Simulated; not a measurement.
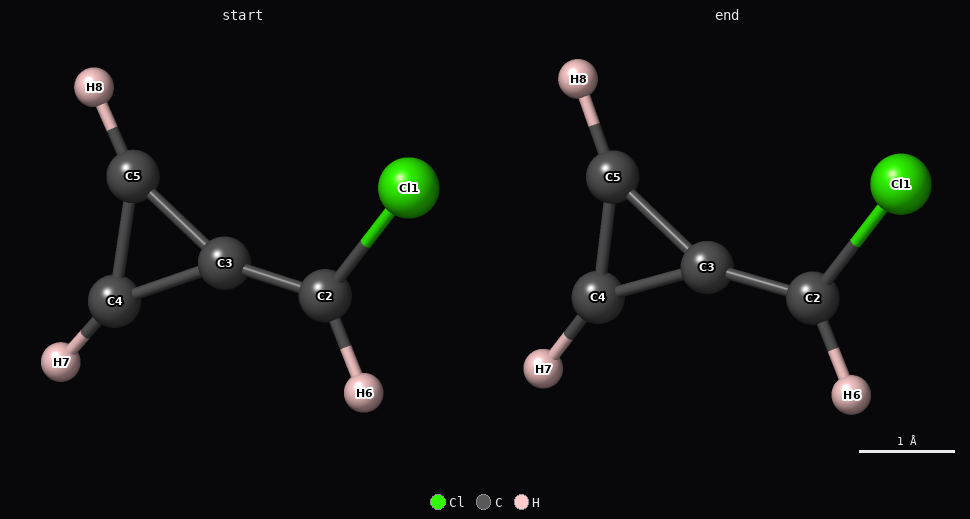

The structure of C4H3Cl (coarse preliminary run) before (left) and after (right) a relaxation, at one scale.

A ball-and-stick model, seen at a tilt.

The start comes from a force field.

These are results of RKS PBE-D4/def2-SVP, not measurements.

Input file:
```yaml
crystal:
  periodic: [false, false, false]
  atoms:
    - {symbol: Cl, position_ang: [-1.738800, 0.902600, 1.785900]}
    - {symbol: C, position_ang: [-0.551400, 1.108200, 0.604400]}
    - {symbol: C, position_ang: [-0.033700, 0.089100, -0.015800]}
    - {symbol: C, position_ang: [0.974000, -0.424300, -0.908700]}
    - {symbol: C, position_ang: [0.123000, -1.273200, -0.249200]}
    - {symbol: H, position_ang: [-0.271400, 2.157000, 0.426300]}
    - {symbol: H, position_ang: [1.691000, -0.358600, -1.624100]}
    - {symbol: H, position_ang: [-0.100500, -2.257900, -0.074600]}
basis:
  gaussian: {orbitals: def2-SVP}
hamiltonian: {xc: pbe, dispersion: d4}
relax: {f_tol: 0.03, max_steps: 200}
```

Command:
```bash
dft run in.yaml --threads 2 --pin off --events-out ev --progress --plain --max-ram 4352MiB
```

Q: Describe what moved and what it gained.

A: The energy falls by 47.8 kJ/mol in 5 geometry steps. Largest force component: 3.8 eV/Å at the start, 0.02 eV/Å at the end. The atom that moves furthest after the best rigid fit is H8 (0.089 Å). By element the largest moves are H 0.089 Å, Cl 0.088 Å, C 0.063 Å. Near-neighbour distances that change, for instance: C4–H7 1.015 → 1.095 Å, C5–H8 1.025 → 1.095 Å, Cl1–C2 1.688 → 1.753 Å, C3–C5 1.391 → 1.451 Å. Bond angles that change, for instance: C3–C4–H7 155.2° → 148.6°, C2–C3–C4 148.6° → 153.1°, C4–C5–H8 144.3° → 148.8°.

A run of the calculation behind this (8 atoms in its input) took 7.5 s (wall time) on 2 threads of Arm Neoverse V2. The host was shared, so the time is rough. The program was a development build.
